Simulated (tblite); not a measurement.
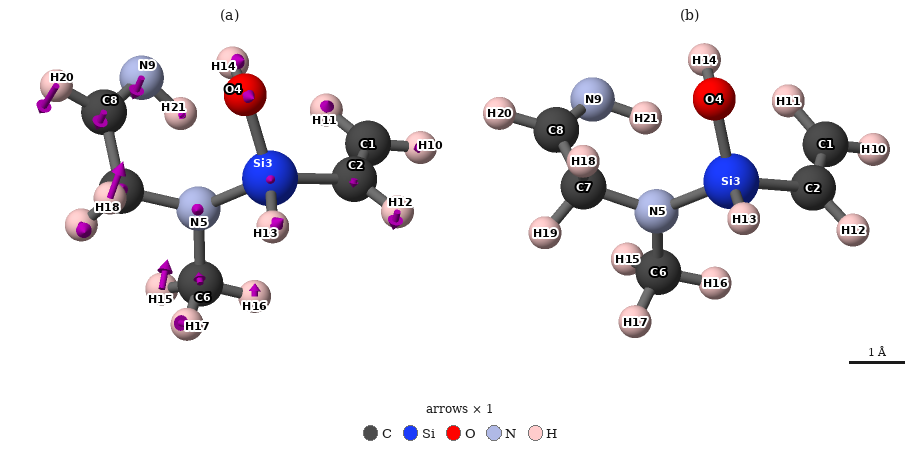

The structure of C5H12N2OSi before (left) and after (right) a relaxation, at one scale. The purple arrows give the displacements, at their true length.

Style: ball-and-stick. Shown face on.

Level of theory: GFN2-xTB geometry optimisation, gas phase (tblite 0.8.0). 

Question: Describe what moved and what it gained.

Answer: Over 117 geometry steps the energy falls by 0.448 eV. The largest move after the best rigid fit is that of H20, 0.92 Å. Largest moves by element: H 0.92 Å, N 0.56 Å, C 0.50 Å, O 0.31 Å, Si 0.15 Å. Near-neighbour distances that change, for instance: C2–Si3 1.820 → 1.887 Å, C8–N9 1.293 → 1.252 Å, N5–C6 1.480 → 1.442 Å, Si3–O4 1.649 → 1.628 Å. Bond angles that change, for instance: O4–Si3–H13 110.7° → 99.6°, N5–Si3–H13 107.3° → 115.5°, C8–N9–H21 106.7° → 112.9°. Among other motions, groups turn about N5–C7 by about 40°, C7–C8 by about 30°. The run took 1.8 s on 1 thread of Arm Neoverse N1, on a shared host.
